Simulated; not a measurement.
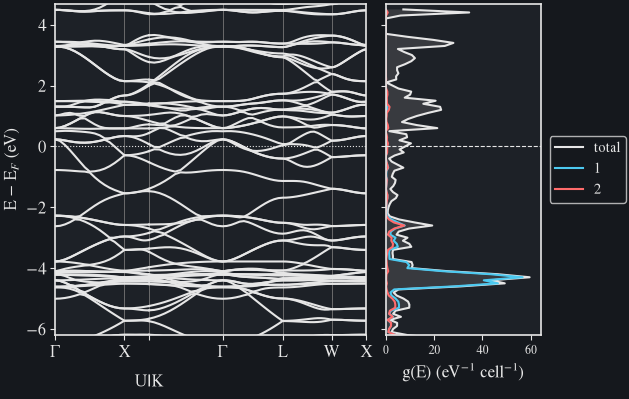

Band structure and density of states. Energies are counted from the Fermi level. The partial curves are projected on Löwdin-orthogonalised atomic shells; they sum to less than the total at higher energies, where shells without a projector contribute.

Calculation on Ca2Ag2O, space group Fd-3m, 10 atoms in the cell; a = 7.15 Å, b = 7.15 Å, c = 7.15 Å, α = 60.00°, β = 60.00°, γ = 60.00°.

DFT PBE, scalar-relativistic, plane waves, PAW, no spin polarisation, 6×6×6 k mesh, Gaussian smearing of 0.1 eV.

Question: The numbered curves are projections. Which is which? The candidates: Ag 4d, O 2p.

Answer: 1 is Ag 4d; 2 is O 2p.

Question: Does this material conduct, going by its bands?

Answer: A metal: 3 bands cross the Fermi level along this path.

The structure is an invented one, so it need not be a known or stable phase.

Time and hardware: the PBE single point behind this (10 atoms in its input) took 3.7 min of wall time on one thread of Intel Xeon Platinum 8259CL (Skylake/Cascade Lake), with a peak memory of 1.2 GiB. The host was shared, and the program was a development build.
